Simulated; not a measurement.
Single-point calculation, with input and output: B₄O₂ (charge −1)

B₄O₂, charge −1, multiplicity 4, computed with UKS B2PLYP/def2-TZVPPD.

The geometry comes from this level: PBE0-D4/def2-TZVPPD.

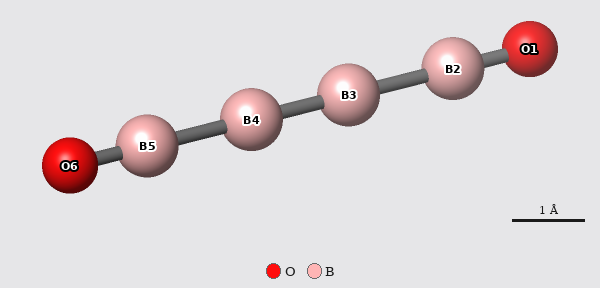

Fig. 1: The input geometry (ball-and-stick view, seen at a tilt; atoms are numbered from 1 in the order of the input). Bond lengths as drawn: B–B 1.52 to 1.63 Å and B–O 1.20 Å.

Input file
```yaml
crystal:
  periodic: [false, false, false]
  atoms:
    - { symbol: O, position_ang: [0.0, 0.0, -3.58933685] }
    - { symbol: B, position_ang: [0.0, 0.0, -2.38677156] }
    - { symbol: B, position_ang: [0.0, 0.0, -0.75826773] }
    - { symbol: B, position_ang: [0.0, 0.0, 0.75826405] }
    - { symbol: B, position_ang: [0.0, 0.0, 2.38677407] }
    - { symbol: O, position_ang: [0.0, 0.0, 3.58933803] }
magnetization:
  spin_polarized: true
  initial_magnetization: 3
total_charge: -1
basis:
  gaussian: { orbitals: def2-TZVPPD.json }
hamiltonian:
  xc: { name: B2PLYP }
```

Run on 8 threads of AMD EPYC (Zen 3), 189 GiB of memory available, shared host.

Launch command:
```bash
dft run input.yaml --threads 8 --pin off --max-ram 22528MiB --backend cpu --events-out ev --progress --plain --runs-dir out
```

What the program printed
```
Engine: dft, x86_64-unknown-linux-gnu
Functional definition: B2PLYP
  parameter a = 0.53
  parameter c = 0.27
  exchange = (1 - a)*b88_x + a*exact_x
  correlation = (1 - c)*lyp_c + c*(mp2_os + mp2_ss)
1416 factors; integrals over basis functions are off by at most 1.3e-3 eV
mean field evaluation 1: about -6786.3589 eV, gradient 2.8e1 eV
mean field evaluation 2: about -6786.4669 eV, gradient 2.8e1 eV
mean field evaluation 4: about -6789.6150 eV, gradient 3.0e0 eV
mean field evaluation 8: about -6789.6876 eV, gradient 1.2e-1 eV
mean field evaluation 16: about -6789.6880 eV, gradient 4.4e-4 eV
mean field -6789.68797986 eV, -249.5164310440 hartree, gradient 2.6e-6 eV, S^2 3.763228; 0 other end points of the search recorded, 1 dependent functions left out
6 core orbitals not correlated: weight in the atoms' cores, before any rotation towards them, 1.000 or more for the frozen orbitals, at most 0.000 for the correlated occupied ones
reference -6789.68815008 eV, -249.5164372995 hartree; 14, 11 occupied and 207, 210 virtual orbitals, 1416 factors
second order -26.16938039 eV of doubles, -0.00000000 eV of singles
Total energy: -6796.75388278 eV, -249.7760981870 hartree
```

Key numbers

| quantity | value |
| --- | --- |
| outcome | converged |
| total energy | −6796.7539 eV |
| mean-field energy | −6789.6882 eV |
| ⟨S²⟩ | 3.763 |
| SCF solution under orbital rotations | stable |
| wall time | 14 s (CPU time 69 s) |
| peak memory | 0.61 GiB |
